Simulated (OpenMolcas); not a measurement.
# SnH4S (SMILES [SH][SnH3]) at 3 levels

We compute a comparison of 3 runs (HF/def2-SVP, BLYP/STO-3G, B3LYP/def2-TZVP) of SnH4S. 

The calculation is run with OpenMolcas 26.06.

3 further runs of the same task are left out: 3 that didn't finish.

## 1. The molecule

SnH4S has 6 atoms, charge 0, and is taken as a singlet. As SMILES, `[SH][SnH3]`. Geometry: relaxed at PBE0-D4/def2-TZVP.

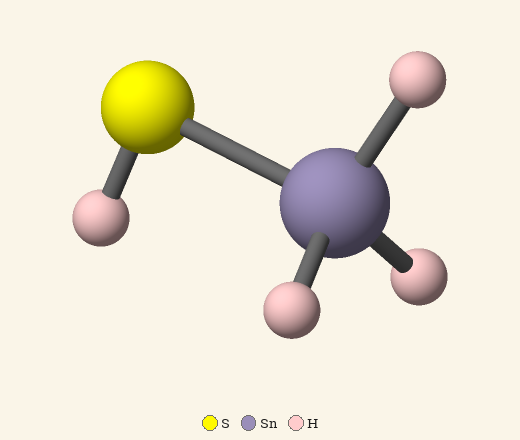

The structure, seen from a chosen angle (sulfur yellow, tin purple, hydrogen pink).

## 2. Energy and gradient at HF/def2-SVP (core potential) (run 1)

Contents of calc.input:

```
>>> EXPORT MOLCAS_PRINT=2

&GATEWAY
 BasLib=$CurrDir
 BasisSet
 S.def2-SVP....
 S1 1.034300 -0.905300 1.261700 angstrom
 End of Basis
 BasisSet
 Sn.def2-SVP....
 Sn2 -0.312000 0.456200 -0.194400 angstrom
 End of Basis
 BasisSet
 H.def2-SVP....
 H3 1.136600 -1.912100 0.378500 angstrom
 H4 -1.750600 -0.375100 -0.579500 angstrom
 H5 0.563300 0.806700 -1.615700 angstrom
 H6 -0.629400 1.865600 0.703100 angstrom
 End of Basis

&SEWARD

&SCF
 Thresholds=1e-10 1e-07 1e-07 1e-05
 PrOrbitals=1 2

&ALASKA
```

The basis set def2-SVP is read from a file made from the Basis Set Exchange's data (not shown).

On the command line:

```bash
$ export MOLCAS_MEM=1860
$ pymolcas calc.input > calc.log
```

The program printed:

```text
--- Start Module: gateway ---
[...]
--- Stop Module: gateway /rc=_RC_ALL_IS_WELL_ ---
[...]
      Basis functions           64
[...]
--- Start Module: scf ---
[...]
       Convergence after  12 Iterations
[...]
::    Total SCF energy                               -613.0772201551
[...]
      Total spin, S                                     0.0000000000
[...]
      Total electronic charge=   42.000000
      Total            charge=   -0.000000
[...]
      Dipole Moment (debye):
      Origin of the operator (angstrom)=   -0.0322    0.1677    0.1020
                   X= -8.3545E-01               Y=  2.2993E-01               Z= -1.5790E+00           Total=  1.8011E+00
      Quadrupole Moment (debye*angstrom):
[...]
--- Stop Module: scf /rc=_RC_ALL_IS_WELL_ ---
[...]
--- Start Module: alaska ---
[...]
 *              Molecular gradients               *
 **************************************************
  Irreducible representation: a
 ------------------------------------------------------------------------------------------
                              X                       Y                       Z
 ------------------------------------------------------------------------------------------
  S1               -3.91696621242232E-03    7.68405334688005E-03   -1.88857107701779E-04
  SN2               3.90280577668278E-03   -4.91774294803626E-03    3.20313712487597E-03
  H3               -1.03177698276824E-03   -1.52260225393253E-03   -3.90026408475164E-03
  H4                4.69128456686008E-04    4.15526383610310E-05    2.57566631794326E-04
  H5               -2.91301465353833E-05   -2.15689350863579E-04    4.89764507682455E-04
  H6                6.05939108366593E-04   -1.06957143243402E-03    1.38652928132199E-04
 ------------------------------------------------------------------------------------------
--- Stop Module: alaska /rc=_RC_ALL_IS_WELL_ ---
[...]
```

It took 4.2 s on 1 thread of Arm Neoverse V1, shared host; peak memory 0.4 GiB.

## 3. Energy and gradient at BLYP/STO-3G (run 2)

Contents of run.input:

```
&gateway
baslib
$CurrDir
coord
6
angstrom
S        1.034300      -0.905300       1.261700
Sn      -0.312000       0.456200      -0.194400
H        1.136600      -1.912100       0.378500
H       -1.750600      -0.375100      -0.579500
H        0.563300       0.806700      -1.615700
H       -0.629400       1.865600       0.703100
basis
STO-3G
group
NoSym
&seward
gridinput
Grid=UltraFine
End of Grid
&scf
ksdft
BLYP
thresholds
1e-10 1e-07 1e-07 1e-05
prorbitals
1
&alaska
```

The basis set STO-3G is read from a file made from the Basis Set Exchange's data (not shown).

On the command line:

```bash
$ export MOLCAS_MEM=1860
$ pymolcas run.input > run.log
```

The program printed:

```text
--- Start Module: gateway ---
[...]
--- Stop Module: gateway /rc=_RC_ALL_IS_WELL_ ---
[...]
      Basis functions           40
[...]
--- Start Module: scf ---
[...]
       Convergence after  11 Iterations
[...]
::    Total KS-DFT energy                           -6361.3269589578
[...]
      Total spin, S                                     0.0000000000
[...]
      Total electronic charge=   70.000000
      Total            charge=   -0.000000
[...]
      Dipole Moment (debye):
      Origin of the operator (angstrom)=   -0.0322    0.1677    0.1020
                   X= -4.0655E-01               Y=  3.5078E-04               Z= -8.9041E-01           Total=  9.7883E-01
      Quadrupole Moment (debye*angstrom):
[...]
--- Stop Module: scf /rc=_RC_ALL_IS_WELL_ ---
[...]
--- Start Module: alaska ---
[...]
 *              Molecular gradients               *
 **************************************************
  Irreducible representation: a
 ------------------------------------------------------------------------------------------
                              X                       Y                       Z
 ------------------------------------------------------------------------------------------
  S1                2.31657279505271E-03   -1.51363484343676E-02   -1.15711229966458E-02
  SN2               7.18939616481151E-03   -8.19846322228557E-03    6.63382653729272E-03
  H3               -9.62142010984879E-04    1.35066139773041E-02    1.27632648826510E-02
  H4               -1.69857606333874E-02   -1.10138882338129E-02   -3.67108654780690E-03
  H5                1.16995229543972E-02    3.63664067928182E-03   -1.65168819184860E-02
  H6               -3.25758926987119E-03    1.72054452339321E-02    1.23620000429652E-02
 ------------------------------------------------------------------------------------------
--- Stop Module: alaska /rc=_RC_ALL_IS_WELL_ ---
[...]
```

Run time: 8.1 s. Hardware: 1 thread of Arm Neoverse V1, shared host; peak memory 0.37 GiB.

## 4. Energy and forces at B3LYP/def2-TZVP (core potential) (run 3)

Contents of mol.input:

```
>>> EXPORT MOLCAS_PRINT=2

&GATEWAY
  BasLib=$CurrDir
  Coord
  6
  angstrom
  S        1.034300      -0.905300       1.261700
  Sn      -0.312000       0.456200      -0.194400
  H        1.136600      -1.912100       0.378500
  H       -1.750600      -0.375100      -0.579500
  H        0.563300       0.806700      -1.615700
  H       -0.629400       1.865600       0.703100
  Basis=def2-TZVP
  Group=NoSym

&SEWARD
  GridInput
  Grid=UltraFine
  End of Grid

&SCF
  KSDFT=B3LYP
  Thresholds=1e-10 1e-07 1e-07 1e-05
  PrOrbitals=1

&ALASKA
```

The basis set def2-TZVP is read from a file made from the Basis Set Exchange's data (not shown).

On the command line:

```bash
$ export MOLCAS_MEM=1860
$ pymolcas mol.input > mol.log
```

The program printed:

```text
--- Start Module: gateway ---
[...]
--- Stop Module: gateway /rc=_RC_ALL_IS_WELL_ ---
[...]
      Basis functions          111
[...]
--- Start Module: scf ---
[...]
       Convergence after  14 Iterations
[...]
::    Total KS-DFT energy                            -615.0056189920
[...]
      Total spin, S                                     0.0000000000
[...]
      Total electronic charge=   42.000000
      Total            charge=   -0.000000
[...]
      Dipole Moment (debye):
      Origin of the operator (angstrom)=   -0.0322    0.1677    0.1020
                   X= -6.9552E-01               Y=  2.2156E-01               Z= -1.2816E+00           Total=  1.4749E+00
      Quadrupole Moment (debye*angstrom):
[...]
--- Stop Module: scf /rc=_RC_ALL_IS_WELL_ ---
[...]
--- Start Module: alaska ---
[...]
 *              Molecular gradients               *
 **************************************************
  Irreducible representation: a
 ------------------------------------------------------------------------------------------
                              X                       Y                       Z
 ------------------------------------------------------------------------------------------
  S1               -3.20795257252371E-03    3.10567764166070E-03   -3.66334333641483E-03
  SN2               2.29048009206245E-03   -2.36225686657576E-03    2.42194748623525E-03
  H3               -3.43703665015238E-04    6.43343535267071E-04   -1.03763454735173E-05
  H4                1.38638927719770E-03    4.79596129665083E-04    5.05397280058606E-04
  H5               -5.36638189268412E-04   -4.98577879598727E-04    1.37591209334920E-03
  H6                4.11425057486703E-04   -1.36778256036818E-03   -6.29537177642803E-04
 ------------------------------------------------------------------------------------------
--- Stop Module: alaska /rc=_RC_ALL_IS_WELL_ ---
[...]
```

It took 42 s on 1 thread of Arm Neoverse V1, shared host; peak memory 0.66 GiB.

## 5. The series

| run | level | integration grid | energy (Eh) | dipole moment (D) | HOMO energy (eV) | LUMO energy (eV) | wall time |
| --- | --- | --- | --- | --- | --- | --- | --- |
| 1 | HF/def2-SVP (core potential) | – | -613.077220 | 1.80 | -9.99 | 2.74 | 4.2 s |
| 2 | BLYP/STO-3G | UltraFine | -6361.326959 | 0.98 | -1.80 | 4.13 | 8.1 s |
| 3 | B3LYP/def2-TZVP (core potential) | UltraFine | -615.005619 | 1.47 | -7.01 | -0.86 | 42 s |

## 6. What came out

| quantity | value |
| --- | --- |
| run 3: total energy | -615.00562 Eh |
| run 3: dipole moment | 1.47 D |
| run 3: HOMO energy | -7.01 eV |
| run 3: LUMO energy | -0.86 eV |
| run 3: HOMO–LUMO gap | 6.16 eV |
| run 3: largest force on an atom | 0.297 eV/Å |

The dipole moment (its size) runs from 0.98 D (BLYP/STO-3G) to 1.80 D (HF/def2-SVP). The two ends differ in method and basis and core potential. The HOMO–LUMO gap runs from 5.93 eV (BLYP/STO-3G) to 12.73 eV (HF/def2-SVP). Totals of different functionals can't be ranked against each other. Some runs of one species differ in core potentials or relativity; totals across that change don't compare. In run 2 the basis is minimal, so the values are rough. In run 2 relativity is left out where basis or elements ask for it. All runs together took 54 s, the longest 42 s.
